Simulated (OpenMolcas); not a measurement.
## NaO⁺: relativistic diatomic calculation

- system: NaO⁺.
- method: SA-CASSCF(4,7)/XMS-CASPT2 + RASSI spin-orbit (X2C scalar, AMFI), ANO-RCC-VTZP (OpenMolcas)

**The input**
```
&GATEWAY
Coord
2
angstrom
Na 0.0 0.0 0.0
O 0.0 0.0 2.5170
Basis=ANO-RCC-VTZP
Group=XY
RX2C
AMFI
ANGMom
0.0 0.0 0.0
RICD
&SEWARD
&GUESSORB
&RASSCF
FileOrb=$CurrDir/o32.orb
Symmetry=2
Spin=3
nActEl=4 0 0
Inactive=5 2
RAS2=3 4
CIRoot=2 2 1
Linear
Iterations=120 100
OrbListing=Nothing
PRWF=0.15
>>COPY $Project.RasOrb $CurrDir/o32.orb
>>COPY $Project.rasscf.h5 $CurrDir/r32.h5
&CASPT2
XMultistate=all
Imaginary=0.2
IPEA=0.25
MaxIter=40
>>COPY $Project.JobMix JOB001
&RASSCF
CIOnly
FileOrb=$CurrDir/ref.orb
Symmetry=1
Spin=3
nActEl=4 0 0
Inactive=5 2
RAS2=3 4
CIRoot=1 1 1
Linear
Iterations=120 100
OrbListing=Nothing
PRWF=0.15
>>COPY $Project.RasOrb $CurrDir/o31.orb
>>COPY $Project.rasscf.h5 $CurrDir/r31.h5
&CASPT2
XMultistate=all
Imaginary=0.2
IPEA=0.25
MaxIter=40
>>COPY $Project.JobMix JOB002
&RASSCF
CIOnly
FileOrb=$CurrDir/ref.orb
Symmetry=1
Spin=1
nActEl=4 0 0
Inactive=5 2
RAS2=3 4
CIRoot=4 4 1
Linear
Iterations=120 100
OrbListing=Nothing
PRWF=0.15
>>COPY $Project.RasOrb $CurrDir/o11.orb
>>COPY $Project.rasscf.h5 $CurrDir/r11.h5
&CASPT2
XMultistate=all
Imaginary=0.2
IPEA=0.25
MaxIter=40
>>COPY $Project.JobMix JOB003
&RASSCF
FileOrb=$CurrDir/o12.orb
Symmetry=2
Spin=1
nActEl=4 0 0
Inactive=5 2
RAS2=3 4
CIRoot=2 2 1
Linear
Iterations=120 100
OrbListing=Nothing
PRWF=0.15
>>COPY $Project.RasOrb $CurrDir/o12.orb
>>COPY $Project.rasscf.h5 $CurrDir/r12.h5
&CASPT2
XMultistate=all
Imaginary=0.2
IPEA=0.25
MaxIter=40
>>COPY $Project.JobMix JOB004
&RASSI
Nr of JobIphs=4 2 1 4 2
1 2
1
1 2 3 4
1 2
SpinOrbit
EJob
Omega
MEES
MESO
Properties=4
'AngMom' 3 'Mltpl  1' 1 'Mltpl  1' 2 'Mltpl  1' 3
Thrs=1.0d-4
>>COPY $Project.rassi.h5 $CurrDir/so.h5
```

The first orbital files come from an earlier step.

Hardware: 1 thread of Intel Xeon (Sapphire Rapids), 192 GiB of memory available, shared host.

Launched with:
```bash
pymolcas m.inp (one call a module block, same work directory)
```

**Log (extracts)**
```
++    Wave function specifications:
      Number of closed shell electrons          14
      Number of electrons in active shells       4
      Number of inactive orbitals                7
      Number of active orbitals                  7
      Number of secondary orbitals              50
      Spin quantum number                      1.0
      State symmetry                             2
++    Orbital specifications:
      Symmetry species                           1   2
                                                 a   b
      Frozen orbitals                            0   0
      Inactive orbitals                          5   2
      Active orbitals                            3   4
      RAS2 orbitals                              3   4
      Secondary orbitals                        26  24
      Number of basis functions                 34  30
      printout of CI-coefficients larger than  0.15 for root  1
      energy=    -236.781642
      conf/sym  111 2222     Coeff  Weight
            55  u00 u200  -0.99324 0.98652
      printout of CI-coefficients larger than  0.15 for root  2
      energy=    -236.781642
      conf/sym  111 2222     Coeff  Weight
            34  u00 2u00   0.99324 0.98652
      Natural orbitals and occupation numbers for root  1
      sym 1:   0.995775   0.000467   0.004444
      sym 2:   0.995675   1.985977   0.004517   0.013145
      Natural orbitals and occupation numbers for root  2
      sym 1:   0.995775   0.000467   0.004444
      sym 2:   1.985977   0.995675   0.013145   0.004517
      RASSCF energy for state  2                   -236.78164151
::    RASSCF root number  1 Total energy:   -236.78164151
::    RASSCF root number  2 Total energy:   -236.78164151
      Von Neumann Entropy (Root   1) =  1.10186
++    Wave function specifications:
      Number of closed shell electrons           8
      Number of electrons in active shells       4
      Number of inactive orbitals                4
      Number of active orbitals                  7
      Number of secondary orbitals              50
      Spin quantum number                      1.0
      State symmetry                             2
      Number of CSFs                           108
      Number of CASSCF root(s) available         2
      CASPT2 state passed to geometry opt.       2
      A file JOBMIX will be created
      This is a MULTI-STATE CASSCF reference
      Number of CI roots used                    2
      These are:                                 1   2
      Off-diagonal elements of Heff are computed
  FINAL CASPT2 RESULT:
      Reference energy:        -236.7816415147
      E2 (Non-variational):      -0.2696722143
      Shift correction:          -0.0003342320
      E2 (Variational):          -0.2700064463
      Total energy:            -237.0516479610
      Reference weight:           0.96005
  FINAL CASPT2 RESULT:
      Reference energy:        -236.7816415143
      E2 (Non-variational):      -0.2696722118
      Shift correction:          -0.0003342320
      E2 (Variational):          -0.2700064438
      Total energy:            -237.0516479581
      Reference weight:           0.96005
       Total XMS-CASPT2 energies:
::    XMS-CASPT2 Root  1     Total energy:   -237.05164796
::    XMS-CASPT2 Root  2     Total energy:   -237.05164796
++    Wave function specifications:
      Number of closed shell electrons          14
      Number of electrons in active shells       4
      Number of inactive orbitals                7
      Number of active orbitals                  7
      Number of secondary orbitals              50
      Spin quantum number                      1.0
      State symmetry                             1
      printout of CI-coefficients larger than  0.15 for root  1
      energy=    -236.788316
      conf/sym  111 2222     Coeff  Weight
             7  200 uu00  -0.99308 0.98622
      Natural orbitals and occupation numbers for root  1
      sym 1:   1.986702   0.000232   0.012655
      sym 2:   0.995736   0.995736   0.004470   0.004470
      RASSCF energy for state  1                   -236.78831633
::    RASSCF root number  1 Total energy:   -236.78831633
      Von Neumann Entropy (Root   1) =  1.09852
++    Wave function specifications:
      Number of closed shell electrons           8
      Number of electrons in active shells       4
      Number of inactive orbitals                4
      Number of active orbitals                  7
      Number of secondary orbitals              50
      Spin quantum number                      1.0
      State symmetry                             1
      Number of CSFs                           102
      Number of CASSCF root(s) available         1
      CASPT2 state passed to geometry opt.       1
      A file JOBMIX will be created
      This is a CASSCF or RASSCF reference function
  FINAL CASPT2 RESULT:
      Reference energy:        -236.7883166805
      E2 (Non-variational):      -0.2710757396
      Shift correction:          -0.0003444170
      E2 (Variational):          -0.2714201566
      Total energy:            -237.0597368371
      Reference weight:           0.95982
++    Wave function specifications:
      Number of closed shell electrons          14
      Number of electrons in active shells       4
      Number of inactive orbitals                7
      Number of active orbitals                  7
      Number of secondary orbitals              50
      Spin quantum number                      0.0
      State symmetry                             1
      printout of CI-coefficients larger than  0.15 for root  1
      energy=    -236.710205
      conf/sym  111 2222     Coeff  Weight
             8  200 ud00  -0.99296 0.98596
      printout of CI-coefficients larger than  0.15 for root  2
      energy=    -236.710205
      conf/sym  111 2222     Coeff  Weight
             7  200 2000  -0.70213 0.49298
             9  200 0200   0.70213 0.49298
      printout of CI-coefficients larger than  0.15 for root  3
      energy=    -236.700191
      conf/sym  111 2222     Coeff  Weight
             7  200 2000  -0.45028 0.20275
             9  200 0200  -0.45028 0.20275
            85  000 2200   0.76305 0.58224
      printout of CI-coefficients larger than  0.15 for root  4
      energy=    -236.593216
      conf/sym  111 2222     Coeff  Weight
             7  200 2000  -0.53838 0.28985
             9  200 0200  -0.53838 0.28985
            85  000 2200  -0.63596 0.40444
      Natural orbitals and occupation numbers for root  1
      sym 1:   1.987294   0.000217   0.012003
      sym 2:   0.994590   0.994590   0.005653   0.005653
      Natural orbitals and occupation numbers for root  2
      sym 1:   1.987294   0.000217   0.012003
      sym 2:   0.994590   0.994590   0.005653   0.005653
      Natural orbitals and occupation numbers for root  3
      sym 1:   0.817587   0.000592   0.004088
      sym 2:   1.579107   1.579107   0.009760   0.009760
      Natural orbitals and occupation numbers for root  4
      sym 1:   1.170500   0.001513   0.008156
      sym 2:   1.400211   1.400211   0.009704   0.009704
      RASSCF energy for state  4                   -236.59321642
::    RASSCF root number  1 Total energy:   -236.71020510
::    RASSCF root number  2 Total energy:   -236.71020510
::    RASSCF root number  3 Total energy:   -236.70019138
::    RASSCF root number  4 Total energy:   -236.59321642
      Von Neumann Entropy (Root   1) =  1.10509
++    Wave function specifications:
      Number of closed shell electrons           8
      Number of electrons in active shells       4
      Number of inactive orbitals                4
      Number of active orbitals                  7
      Number of secondary orbitals              50
      Spin quantum number                      0.0
      State symmetry                             1
      Number of CSFs                           104
      Number of CASSCF root(s) available         4
      CASPT2 state passed to geometry opt.       4
      A file JOBMIX will be created
      This is a MULTI-STATE CASSCF reference
      Number of CI roots used                    4
      These are:                                 1   2   3   4
      Off-diagonal elements of Heff are computed
  FINAL CASPT2 RESULT:
      Reference energy:        -236.7102053638
      E2 (Non-variational):      -0.2771899427
      Shift correction:          -0.0003615131
      E2 (Variational):          -0.2775514557
      Total energy:            -236.9877568195
      Reference weight:           0.95836
  FINAL CASPT2 RESULT:
      Reference energy:        -236.7102053638
      E2 (Non-variational):      -0.2771138705
      Shift correction:          -0.0003609320
      E2 (Variational):          -0.2774748026
      Total energy:            -236.9876801664
      Reference weight:           0.95838
  FINAL CASPT2 RESULT:
      Reference energy:        -236.7001916446
      E2 (Non-variational):      -0.2867433540
      Shift correction:          -0.0006034777
      E2 (Variational):          -0.2873468318
      Total energy:            -236.9875384763
      Reference weight:           0.95055
  FINAL CASPT2 RESULT:
      Reference energy:        -236.5932166816
      E2 (Non-variational):      -0.2874445480
      Shift correction:          -0.0005585393
      E2 (Variational):          -0.2880030873
      Total energy:            -236.8812197689
      Reference weight:           0.95122
       Total XMS-CASPT2 energies:
::    XMS-CASPT2 Root  1     Total energy:   -236.98775897
::    XMS-CASPT2 Root  2     Total energy:   -236.98767802
::    XMS-CASPT2 Root  3     Total energy:   -236.97848716
::    XMS-CASPT2 Root  4     Total energy:   -236.89027109
++    Wave function specifications:
      Number of closed shell electrons          14
      Number of electrons in active shells       4
      Number of inactive orbitals                7
      Number of active orbitals                  7
      Number of secondary orbitals              50
      Spin quantum number                      0.0
      State symmetry                             2
      printout of CI-coefficients larger than  0.15 for root  1
      energy=    -236.704262
      conf/sym  111 2222     Coeff  Weight
            34  u00 d200  -0.99387 0.98778
      printout of CI-coefficients larger than  0.15 for root  2
      energy=    -236.704262
      conf/sym  111 2222     Coeff  Weight
            33  u00 2d00   0.99387 0.98778
      Natural orbitals and occupation numbers for root  1
      sym 1:   0.994543   0.000464   0.005750
      sym 2:   0.994552   1.986667   0.005667   0.012357
      Natural orbitals and occupation numbers for root  2
      sym 1:   0.994543   0.000464   0.005750
      sym 2:   1.986667   0.994552   0.012357   0.005667
      RASSCF energy for state  2                   -236.70426185
::    RASSCF root number  1 Total energy:   -236.70426189
::    RASSCF root number  2 Total energy:   -236.70426185
      Von Neumann Entropy (Root   1) =  1.10837
++    Wave function specifications:
      Number of closed shell electrons           8
      Number of electrons in active shells       4
      Number of inactive orbitals                4
      Number of active orbitals                  7
      Number of secondary orbitals              50
      Spin quantum number                      0.0
      State symmetry                             2
      Number of CSFs                            92
      Number of CASSCF root(s) available         2
      CASPT2 state passed to geometry opt.       2
      A file JOBMIX will be created
      This is a MULTI-STATE CASSCF reference
      Number of CI roots used                    2
      These are:                                 1   2
      Off-diagonal elements of Heff are computed
  FINAL CASPT2 RESULT:
      Reference energy:        -236.7042618854
      E2 (Non-variational):      -0.2739465291
      Shift correction:          -0.0003448144
      E2 (Variational):          -0.2742913436
      Total energy:            -236.9785532290
      Reference weight:           0.95920
  FINAL CASPT2 RESULT:
      Reference energy:        -236.7042618509
      E2 (Non-variational):      -0.2739465514
      Shift correction:          -0.0003448144
      E2 (Variational):          -0.2742913658
      Total energy:            -236.9785532167
      Reference weight:           0.95920
       Total XMS-CASPT2 energies:
::    XMS-CASPT2 Root  1     Total energy:   -236.97855323
::    XMS-CASPT2 Root  2     Total energy:   -236.97855322
  SPIN-FREE ENERGIES:
  (Shifted by EMIN (a.u.) =       -237.0597368371)
 SF State       Relative EMIN(au)   Rel lowest level(eV)    D:o, cm**(-1)      Abs_M
     3             0.0000000000        0.0000000000              0.0000         0.0
     1             0.0080888762        0.2201095337           1775.3031         1.0
     2             0.0080888790        0.2201096116           1775.3037         1.0
     4             0.0719778669        1.9586175379          15797.3158         2.0
     5             0.0720588215        1.9608204245          15815.0833         2.0
     8             0.0811836082        2.2091185192          17817.7425         1.0
     9             0.0811836205        2.2091188529          17817.7452         1.0
     6             0.0812496816        2.2109164676          17832.2439         0.0
     7             0.1694657475        4.6113979115          37193.4325         0.0
++ Dipole transition strengths (spin-free states):
     for osc. strength at least  1.00000000E-05
      From   To        Osc. strength     Einstein coefficients Ax, Ay, Az (sec-1)    Total A (sec-1)
         6    7       1.14902011E-05  0.00000000E+00  0.00000000E+00  2.87298848E+03  2.87298848E+03
 Electric-quadrupole - electric-quadrupole not included
 Electric-dipole - electric-octupole not included
 Electric-dipole - magnetic-quadrupole not included
   Eigenvalues of complex Hamiltonian:
  (Shifted by EMIN (a.u.) =       -237.0597368371)
 SO State       Relative EMIN(au)   Rel lowest level(eV)    D:o, cm**(-1)      Omega
     1            -0.0000272679        0.0000000000              0.0000         0.0
     2            -0.0000136716        0.0003699751              2.9841         1.0
     3            -0.0000136716        0.0003699750              2.9840         1.0
     4             0.0077657664        0.2120592676           1710.3733         2.0
     5             0.0077657706        0.2120593820           1710.3743         2.0
     6             0.0080997258        0.2211467662           1783.6690         1.0
     7             0.0080997287        0.2211468440           1783.6696         1.0
     8             0.0084086495        0.2295530077           1851.4699         0.0
     9             0.0084274089        0.2300634762           1855.5871         0.0
    10             0.0719812062        1.9594504010          15804.0333         2.0
    11             0.0720621565        1.9616531732          15821.7999         2.0
    12             0.0811864301        2.2099373048          17824.3464         1.0
    13             0.0811864424        2.2099376386          17824.3491         1.0
    14             0.0812524647        2.2117341974          17838.8393         0.0
    15             0.1694714730        4.6122957062          37200.6737         0.0
 Weights of the five most important spin-orbit-free states for each spin-orbit state.
 SO State  Total energy (au)           Spin-free states, spin, and weights
    1        -0.000027       3 1.0  0.9972    1 1.0  0.0014    2 1.0  0.0014    6 0.0  0.0000    7 0.0  0.0000
    2        -0.000014       3 1.0  0.9985    2 1.0  0.0015    8 0.0  0.0000    9 0.0  0.0000    1 1.0  0.0000
    3        -0.000014       3 1.0  0.9985    1 1.0  0.0015    9 0.0  0.0000    8 0.0  0.0000    2 1.0  0.0000
    4         0.007766       1 1.0  0.5000    2 1.0  0.5000    4 0.0  0.0001    3 1.0  0.0000    5 0.0  0.0000
    5         0.007766       1 1.0  0.5000    2 1.0  0.5000    5 0.0  0.0001    3 1.0  0.0000    7 0.0  0.0000
    6         0.008100       1 1.0  0.9985    3 1.0  0.0015    9 0.0  0.0000    8 0.0  0.0000    2 1.0  0.0000
    7         0.008100       2 1.0  0.9985    3 1.0  0.0015    8 0.0  0.0000    9 0.0  0.0000    1 1.0  0.0000
    8         0.008409       2 1.0  0.5000    1 1.0  0.5000    4 0.0  0.0000    5 0.0  0.0000    3 1.0  0.0000
    9         0.008427       2 1.0  0.4986    1 1.0  0.4986    3 1.0  0.0028    7 0.0  0.0000    6 0.0  0.0000
   10         0.071981       4 0.0  0.9999    2 1.0  0.0000    1 1.0  0.0000    5 0.0  0.0000    3 1.0  0.0000
   11         0.072062       5 0.0  0.9999    2 1.0  0.0000    1 1.0  0.0000    4 0.0  0.0000    3 1.0  0.0000
   12         0.081186       8 0.0  1.0000    2 1.0  0.0000    3 1.0  0.0000    1 1.0  0.0000    9 0.0  0.0000
   13         0.081186       9 0.0  1.0000    1 1.0  0.0000    3 1.0  0.0000    2 1.0  0.0000    8 0.0  0.0000
   14         0.081252       6 0.0  1.0000    3 1.0  0.0000    2 1.0  0.0000    1 1.0  0.0000    7 0.0  0.0000
   15         0.169471       7 0.0  1.0000    2 1.0  0.0000    1 1.0  0.0000    3 1.0  0.0000    6 0.0  0.0000
++ Dipole transition strengths (SO states):
        for osc. strength at least   1.00000000E-05
      From   To        Osc. strength     Einstein coefficients Ax, Ay, Az (sec-1)    Total A (sec-1)
        14   15       1.14900179E-05  0.00000000E+00  0.00000000E+00  2.87313432E+03  2.87313432E+03
 Electric-quadrupole - electric-quadrupole not included
 Electric-dipole - electric-octupole not included
 Electric-dipole - magnetic-quadrupole not included
```

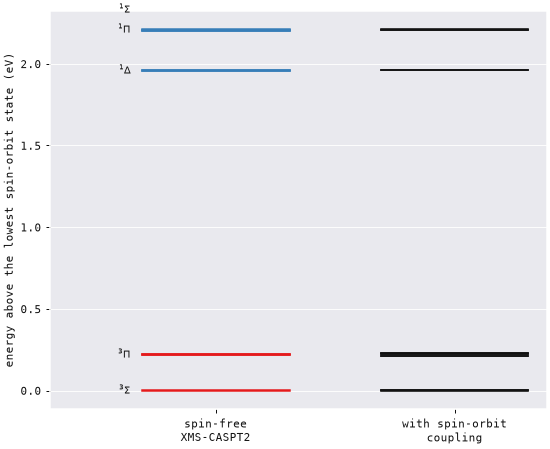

Fig. 1: States up to 3.5 eV at 2.517 Å, without spin-orbit coupling (left, a colour for each spin multiplicity) and with it (right, where close levels merge). The spin-free states run ³Σ (0.00 eV), ³Π (0.22 eV), ¹Δ (1.96 eV), ¹Π (2.21 eV), ¹Σ (2.21 eV) from the lowest. The lowest spin-orbit levels have |Ω| = 0 (0 cm⁻¹), 1 (3 cm⁻¹), 2 (1,710 cm⁻¹), 1 (1,784 cm⁻¹), 0 (1,851 cm⁻¹).

**Summary**

| quantity | value |
| --- | --- |
| outcome | converged; components of a degenerate state are split by 18 cm⁻¹ |
| lowest spin-free state | ³Σ |
| lowest spin-orbit level | Ω = 0, −237.05976 hartree |
| next level | Ω = 1, 3 cm⁻¹ |
| wall time | 28 s |

**Remarks**

Limits: the two components of ¹Δ at 1.96 eV, degenerate in CASSCF as they must be, are split by 18 cm⁻¹ in XMS-CASPT2, an artefact that passes into its spin-orbit levels.
